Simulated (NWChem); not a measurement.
**Excited-state calculation of GeClF**

The run: excited-state calculation of GeClF, SMILES [F][Ge][Cl]. Method and program: TDA (PBE0)/aug-cc-pVDZ, RKS (NWChem 7.3.0).

The run did not end well. The geometry comes from this level: PBE0-D4/def2-TZVP.

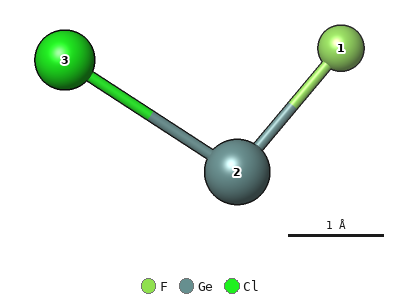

Figure 1. The structure (ball-and-stick view, seen at a tilt; atoms are numbered from 1 in the order of the input). Sticks mark near contacts.

**Input file**
```
start clfge
memory 2200 mb
charge 0

geometry units angstrom noautosym nocenter noautoz
  F      0.110400     1.418700     0.206200
  Ge    -0.762800     0.035600    -0.410300
  Cl     0.641600    -1.519100     0.191000
end

basis spherical bse
  * library aug-cc-pVDZ
end

dft
  xc pbe0
  mult 1
  grid fine
  convergence energy 1e-08
  maxiter 100
  mulliken
  noprint "final vectors analysis"
end

tddft
  cis
  nroots 4
  notriplet
end

task tddft energy
```

Machine: 1 thread of AMD EPYC (Zen 3), 16 GiB of memory available, shared host.

Launched with:
```bash
nwchem clfge.nw > clfge.out
```

**What the program printed**
```
Northwest Computational Chemistry Package (NWChem) 7.3.0
             --------------------------------------------------------

           Job information
           ---------------

    nwchem branch   = 7.3.0
    use scalapack   = T
    input           = clfge.nw
    prefix          = clfge.
    data base       = ./clfge.db
    status          = startup
    nproc           =        1

           Memory information
           ------------------

    heap     =     72089596 doubles =      550.0 Mbytes
    stack    =     72089601 doubles =      550.0 Mbytes
    global   =    144179200 doubles =     1100.0 Mbytes (distinct from heap & stack)
    total    =    288358397 doubles =     2200.0 Mbytes
    verify   = yes
    hardfail = no

           Directory information
           ---------------------

  0 permanent = .
  0 scratch   = .

                                NWChem Input Module
                                -------------------

 Scaling coordinates for geometry "geometry" by  1.889725989
 (inverse scale =  0.529177249)

                             Geometry "geometry" -> ""
                             -------------------------

 Output coordinates in angstroms (scale by  1.889725989 to convert to a.u.)

  No.       Tag          Charge          X              Y              Z
 ---- ---------------- ---------- -------------- -------------- --------------
    1 F                    9.0000     0.11040000     1.41870000     0.20620000
    2 Ge                  32.0000    -0.76280000     0.03560000    -0.41030000
    3 Cl                  17.0000     0.64160000    -1.51910000     0.19100000

      Atomic Mass
      -----------

      F                 18.998400
      Ge                73.921900
      Cl                34.968850

 Effective nuclear repulsion energy (a.u.)     246.3773697805

            Nuclear Dipole moment (a.u.)
            ----------------------------
        X                 Y               Z
 ---------------- ---------------- ----------------
   -23.6382044459   -22.5202425511   -15.1684525651

            XYZ format geometry
            -------------------
     3
 geometry
 F                     0.11040000     1.41870000     0.20620000
 Ge                   -0.76280000     0.03560000    -0.41030000
 Cl                    0.64160000    -1.51910000     0.19100000

 ==============================================================================
                                internuclear distances
 ------------------------------------------------------------------------------
       center one      |      center two      | atomic units |  angstroms
 ------------------------------------------------------------------------------
    2 Ge               |   1 F                |     3.30325  |     1.74800
    3 Cl               |   2 Ge               |     4.11899  |     2.17968
 ------------------------------------------------------------------------------
                         number of included internuclear distances:          2
 ==============================================================================

 ==============================================================================
                                 internuclear angles
 ------------------------------------------------------------------------------
        center 1       |       center 2       |       center 3       |  degrees
 ------------------------------------------------------------------------------
    1 F                |   2 Ge               |   3 Cl               |    98.35
 ------------------------------------------------------------------------------
                            number of included internuclear angles:          1
 ==============================================================================

 Summary of "ao basis" -> "" (spherical)
 ------------------------------------------------------------------------------
       Tag                 Description            Shells   Functions and Types
 ---------------- ------------------------------  ------  ---------------------
 *                        aug-cc-pVDZ                 on all atoms

                                 NWChem DFT Module
                                 -----------------

                      Basis "ao basis" -> "ao basis" (spherical)
                      -----
  [basis functions not shown]

 Summary of "ao basis" -> "ao basis" (spherical)
 ------------------------------------------------------------------------------
       Tag                 Description            Shells   Functions and Types
 ---------------- ------------------------------  ------  ---------------------
 F                        aug-cc-pVDZ                9       23   4s3p2d
 Ge                       aug-cc-pVDZ               14       36   6s5p3d
 Cl                       aug-cc-pVDZ               11       27   5s4p2d

 Summary of "ao basis" -> "ao basis" (spherical)
 ------------------------------------------------------------------------------
       Tag                 Description            Shells   Functions and Types
 ---------------- ------------------------------  ------  ---------------------
 F                        aug-cc-pVDZ                9       23   4s3p2d
 Ge                       aug-cc-pVDZ               14       36   6s5p3d
 Cl                       aug-cc-pVDZ               11       27   5s4p2d

  Caching 1-el integrals
  itol2e modified to match energy
  convergence criterion.
  tol_rho modified to match energy
  convergence criterion.

            General Information
            -------------------
          SCF calculation type: DFT
          Wavefunction type:  closed shell.
          No. of atoms     :     3
          No. of electrons :    58
           Alpha electrons :    29
            Beta electrons :    29
          Charge           :     0
          Spin multiplicity:     1
          Use of symmetry is: off; symmetry adaption is: off
          Maximum number of iterations: 100
          AO basis - number of functions:    86
                     number of shells:    34
          Convergence on energy requested:  1.00D-08
          Convergence on density requested:  1.00D-05
          Convergence on gradient requested:  5.00D-04

              XC Information
              --------------
                         PBE0 Method XC Functional
                     Hartree-Fock (Exact) Exchange  0.250
          PerdewBurkeErnzerhof Exchange Functional  0.750
            Perdew 1991 LDA Correlation Functional  1.000 local
           PerdewBurkeErnz. Correlation Functional  1.000 non-local

             Grid Information
             ----------------
          Grid used for XC integration:  fine
          Radial quadrature: Mura-Knowles
          Angular quadrature: Lebedev.
          Tag              B.-S. Rad. Rad. Pts. Rad. Cut. Ang. Pts.
          ---              ---------- --------- --------- ---------
          F                   0.50       70          12.0       590
          Ge                  1.25      140          12.0       974
          Cl                  1.00      123          13.0       770
          Grid pruning is: on
          Number of quadrature shells:   333
          Spatial weights used:  Erf1

          Convergence Information
          -----------------------
          Convergence aids based upon iterative change in
          total energy or number of iterations.
          Levelshifting, if invoked, occurs when the
          HOMO/LUMO gap drops below (HL_TOL):  1.00D-02
          DIIS, if invoked, will attempt to extrapolate
          using up to (NFOCK): 10 stored Fock matrices.

                    Damping( 0%)  Levelshifting(0.5)       DIIS
                  --------------- ------------------- ---------------
          dE  on:    start            ASAP                start
          dE off:    2 iters        100 iters           100 iters

      Screening Tolerance Information
      -------------------------------
          Density screening/tol_rho:  1.00D-11
          AO Gaussian exp screening on grid/accAOfunc:  18
          CD Gaussian exp screening on grid/accCDfunc:  20
          XC Gaussian exp screening on grid/accXCfunc:  20
          Schwarz screening/accCoul:  1.00D-09

      Superposition of Atomic Density Guess
      -------------------------------------

 Sum of atomic energies:       -2634.14300606

      Non-variational initial energy
      ------------------------------

 Total energy =   -2634.285866
 1-e energy   =   -4159.860900
 2-e energy   =    1279.197664
 HOMO         =      -0.315931
 LUMO         =      -0.047063

   Time after variat. SCF:      5.5

     ---------------------------------------------
      Total Density - Mulliken Population Analysis
     ---------------------------------------------

    Atom       Charge   Shell Charges
 -----------   ------   -------------------------------------------------------
    1 F    9     9.72   2.00  0.92  1.02 -0.01  3.53  2.17  0.08  0.00  0.01
    2 Ge  32    30.64   2.00  2.00  2.01  1.01  0.89  0.06  6.00  6.00  0.46  0.15  0.00  9.96  0.11 -0.02
    3 Cl  17    17.63   2.00  2.01  0.96  0.98  0.03  6.00  3.19  2.38  0.06  0.01  0.01
   Time prior to 1st pass:      5.5

 Grid_pts file          = ./clfge.gridpts.0
 Record size in doubles =  12289        No. of grid_pts per rec  =   3070
 Max. records in memory =    118        Max. recs in file   = *********

           Memory utilization after 1st SCF pass:
           Heap Space remaining (MW):       37.08            37077676
          Stack Space remaining (MW):       72.09            72089012

   convergence    iter        energy       DeltaE   RMS-Dens  Diis-err    time
 ---------------- ----- ----------------- --------- --------- ---------  ------
 d= 0,ls=0.0,diis     1  -2636.5248755995 -2.88D+03  1.69D-02  6.81D-01    12.8
 d= 0,ls=0.0,diis     2  -2636.3333663719  1.92D-01  9.21D-03  2.87D+00    20.0
 d= 0,ls=0.0,diis     3  -2636.6088194908 -2.75D-01  2.03D-03  2.51D-02    27.1
 d= 0,ls=0.0,diis     4  -2636.6102547732 -1.44D-03  9.29D-04  1.31D-02    34.3
 d= 0,ls=0.0,diis     5  -2636.6122323491 -1.98D-03  7.87D-05  8.23D-05    41.5
  Resetting Diis
 d= 0,ls=0.0,diis     6  -2636.6122410325 -8.68D-06  2.48D-05  5.30D-06    48.7
 d= 0,ls=0.0,diis     7  -2636.6122418490 -8.17D-07  7.06D-06  2.13D-07    55.9
 d= 0,ls=0.0,diis     8  -2636.6122418662 -1.72D-08  3.05D-06  1.29D-07    63.2
 d= 0,ls=0.0,diis     9  -2636.6122418855 -1.93D-08  4.42D-07  8.19D-10    70.4
 d= 0,ls=0.0,diis    10  -2636.6122418856 -1.15D-10  2.37D-07  4.27D-10    77.6

         Total DFT energy =    -2636.612241885610
      One electron energy =    -4159.616497303330
           Coulomb energy =     1393.868128240536
    Exchange-Corr. energy =     -117.241242603285
 Nuclear repulsion energy =      246.377369780469

 Numeric. integr. density =       58.000000148985

     Total iterative time =     72.0s

     ---------------------------------------------
      Total Density - Mulliken Population Analysis
     ---------------------------------------------

    Atom       Charge   Shell Charges
 -----------   ------   -------------------------------------------------------
    1 F    9     9.50   2.01  0.89  1.03  0.05  3.30  2.07  0.14  0.00  0.01
    2 Ge  32    31.10   2.00  2.00  2.02  1.16  0.70  0.03  6.00  6.01  0.82  0.23 -0.01  9.93  0.23 -0.02
    3 Cl  17    17.40   2.00  2.03  0.95  0.98  0.05  6.00  3.06  2.21  0.08  0.01  0.02

     -------------------------------------------
      Total Density - Lowdin Population Analysis
     -------------------------------------------

    Atom       Charge   Shell Charges
 -----------   ------   -------------------------------------------------------
    1 F    9     9.49   1.92  0.93  0.81  0.17  3.17  2.05  0.39  0.00  0.06
    2 Ge  32    31.39   2.00  1.99  1.77  0.95  0.51  0.17  6.00  5.89  0.88  0.56  0.05  9.78  0.52  0.32
    3 Cl  17    17.11   2.00  1.78  1.02  0.77  0.18  5.97  2.92  2.07  0.29  0.01  0.10

 center of mass
 --------------
 x =  -0.47068642 y =  -0.34778238 z =  -0.29158973

 moments of inertia (a.u.)
 ------------------
         450.595813784208         139.188415695263         -81.914588682903
         139.188415695263         218.505723370943          33.210659530271
         -81.914588682903          33.210659530271         587.088534722282

     Multipole analysis of the density
     ---------------------------------

     L   x y z        total         alpha         beta         nuclear
     -   - - -        -----         -----         ----         -------
     0   0 0 0     -0.000000    -29.000000    -29.000000     58.000000

     1   1 0 0     -0.780619     11.428793     11.428793    -23.638204
     1   0 1 0     -0.082275     11.218984     11.218984    -22.520243
     1   0 0 1     -0.431955      7.368249      7.368249    -15.168453

     2   2 0 0    -24.734743    -58.304464    -58.304464     91.874185
     2   1 1 0     -0.060015     28.589375     28.589375    -57.238765
     2   1 0 1     -0.534039    -22.235161    -22.235161     43.936284
     2   0 2 0    -28.588999   -116.757699   -116.757699    204.926399
     2   0 1 1     -0.531047      4.675237      4.675237     -9.881521
     2   0 0 2    -24.105587    -23.462197    -23.462197     22.818808

                                NWChem TDDFT Module
                                -------------------

            General Information
            -------------------
           No. of orbitals :     172
            Alpha orbitals :      86
             Beta orbitals :      86
        Alpha frozen cores :       0
         Beta frozen cores :       0
     Alpha frozen virtuals :       0
      Beta frozen virtuals :       0
         Spin multiplicity :       1
    Number of AO functions :      86
        Use of symmetry is : off
      Symmetry adaption is : off
         Schwarz screening :  0.10D-08

              XC Information
              --------------
                  PBE0 Method XC Functional
              Hartree-Fock (Exact) Exchange   0.25
   PerdewBurkeErnzerhof Exchange Functional   0.75
     Perdew 1991 LDA Correlation Functional   1.00 local
    PerdewBurkeErnz. Correlation Functional   1.00 non-local

             TDDFT Information
             -----------------
          Calculation type : Tamm-Dancoff TDDFT
         Wavefunction type : Restricted singlets
          No. of electrons :      58
           Alpha electrons :      29
            Beta electrons :      29
              No. of roots :       4
          Max subspacesize :    4800
            Max iterations :     100
               Target root :       1
           Target symmetry : none
      Symmetry restriction : off
                 Algorithm : Optimal
        Davidson threshold :  0.10D-03

            Memory Information
            ------------------
          Available GA space size is         144171804 doubles
          Available MA space size is         110617100 doubles
          Length of a trial vector is         1653
          Algorithm : Incore multiple tensor contraction
          Estimated peak GA usage is          24068672 doubles
          Estimated peak MA usage is              8400 doubles

    4 smallest eigenvalue differences (eV)
--------------------------------------------------------
  No. Spin  Occ  Vir  Irrep   E(Occ)    E(Vir)   E(Diff)
--------------------------------------------------------
    1    1   29   30 a        -0.314    -0.109     5.585
    2    1   28   30 a        -0.348    -0.109     6.505
    3    1   27   30 a        -0.356    -0.109     6.723
    4    1   29   31 a        -0.314    -0.019     8.014
--------------------------------------------------------

  Entering Davidson iterations

  Iter   NTrls   NConv    DeltaV     DeltaE      Time
  ----  ------  ------  ---------  ---------  ---------
    1      4       0     0.14E+00   0.10+100       79.4
    2      8       0     0.43E-01   0.37E-01       78.1
    3     12       0     0.17E-01   0.33E-02       78.0
    4     16       0     0.69E-02   0.61E-03       79.3
    5     20       2     0.22E-02   0.98E-04       83.2
```

**Outcome**

- outcome: stopped at the time limit
- basis functions: 86
- wall time: 8.1 min
- peak memory: 0.11 GiB

The run was cut off by its time limit, so the output is incomplete.
